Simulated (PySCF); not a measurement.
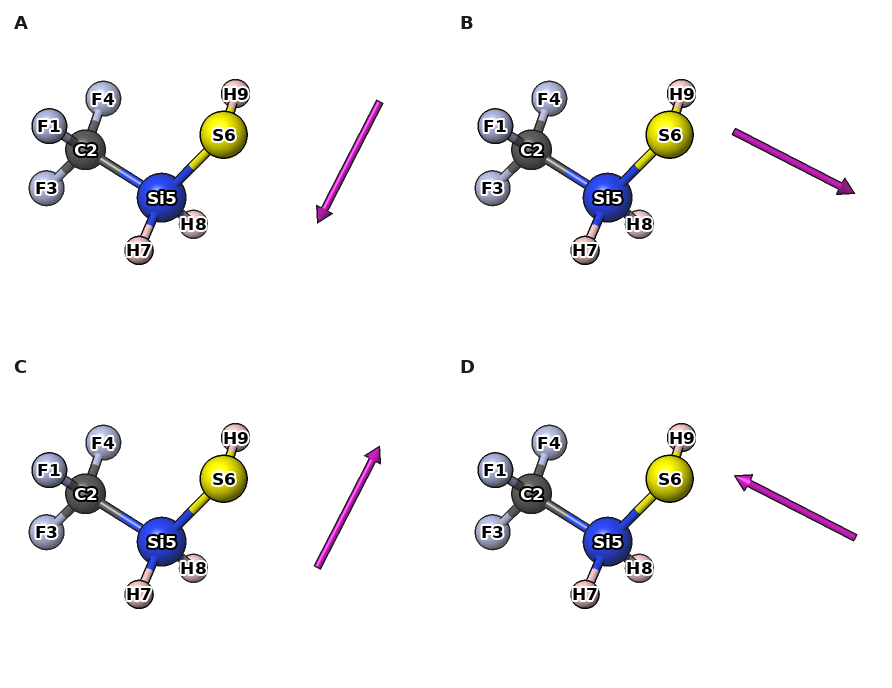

The same molecule four times, each with an arrow. The computed structure is the end point of a PBE0-D3(BJ)/def2-SVP optimisation. No frequency run is at hand to confirm it as a minimum. Properties computed with KT3/pcSseg-2, gas phase (PySCF 2.14.0).

Which arrow points along the dipole moment, from the negative to the positive end?

B. The dipole moment is 1.56 D; it points from the side of F1 to the side of H8 (the outermost atoms at the two ends).

Timing: the KT3/pcSseg-2 NMR shielding run behind this (9 atoms in its input) took 68 s of wall time on one thread of Arm Neoverse N1, with a peak memory of 0.84 GiB. The host was shared with other jobs, which can slow a run.
